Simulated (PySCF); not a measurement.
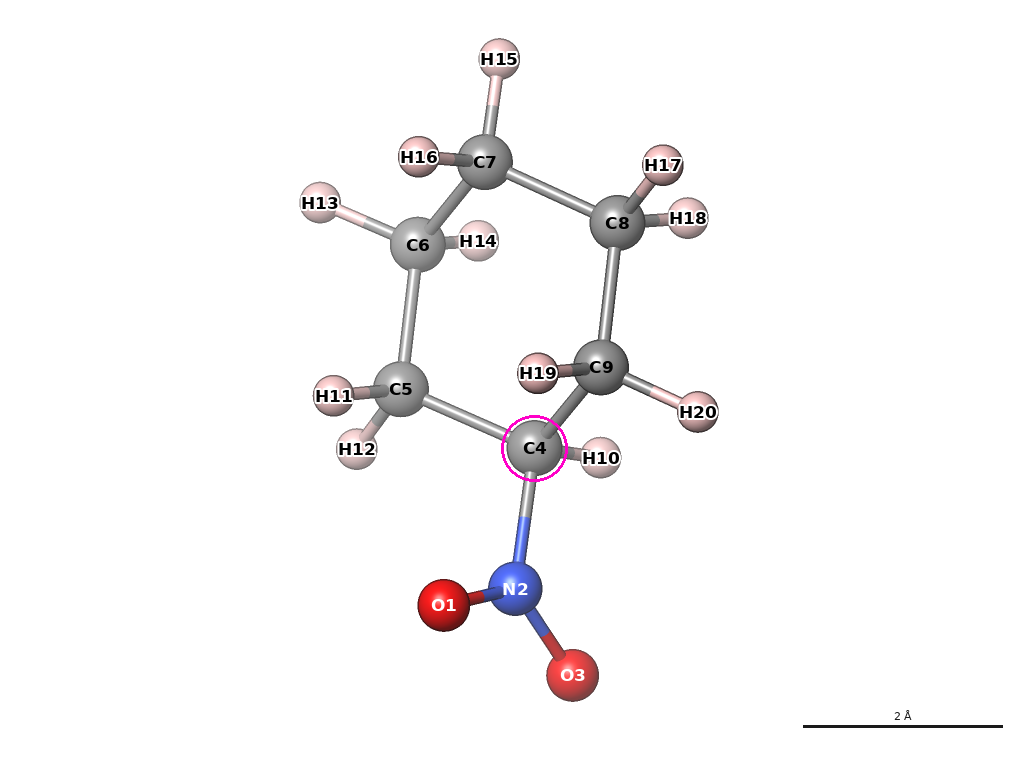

Orthographic view. Atoms fade into the background with distance from the viewer. Computed geometry: PBE0-D3(BJ)/def2-SVP optimisation. No frequency run is at hand to confirm it as a minimum.

Which atoms are bonded to the circled atom?

Answer. The circled atom is C4; it is bonded to N2, C5, C9, H10.

What is the shortest path along bonds from the circled atom to H13?

Answer. C4–C5–C6–H13, 3 bonds; through space the two are 3.46 Å apart.

Which atom is nearest the viewer?

Answer. H19, 1.8 Å in front of the mean position.

Of C7 and H16, which is nearer the viewer?

Answer. H16; the bond to C7 points away from the viewer, so it looks shorter than its 1.10 Å.

Run time: the PBE0-D3(BJ)/def2-SVP geometry optimisation behind this (20 atoms in its input) took 73 s of wall time on one thread of Arm Neoverse V2, with a peak memory of 0.79 GiB. The host was shared with other jobs, which can slow a run.
